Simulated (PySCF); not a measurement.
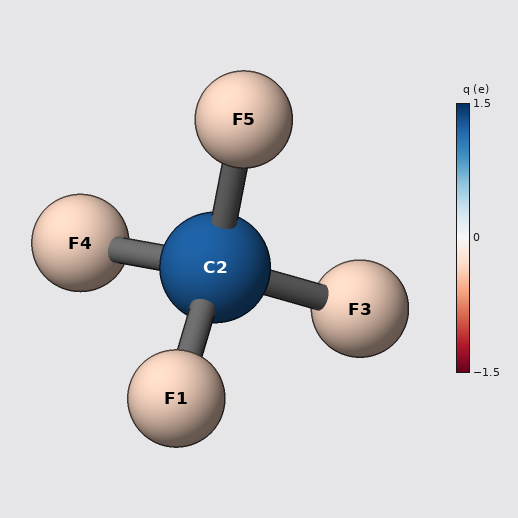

Atoms are coloured by their Mulliken charges. The computed structure is the end point of a PBE0-D3(BJ)/def2-SVP optimisation. No frequency run is at hand to confirm it as a minimum. Level of theory: PBE0/pcSseg-0, gas phase (PySCF 2.14.0).

Give the Mulliken charges atom by atom.

| atom | value (e) |
| --- | --- |
| F1 | −0.30 |
| C2 | 1.22 |
| F3 | −0.30 |
| F4 | −0.30 |
| F5 | −0.30 |

Mulliken values depend strongly on the basis set and can even reverse the polarity of a bond.

The PBE0/pcSseg-0 NMR shielding run behind this (5 atoms in its input) took 2.9 s of wall time on one thread of Arm Neoverse N1, with a peak memory of 0.4 GiB. The host was shared with other jobs, which can slow a run.
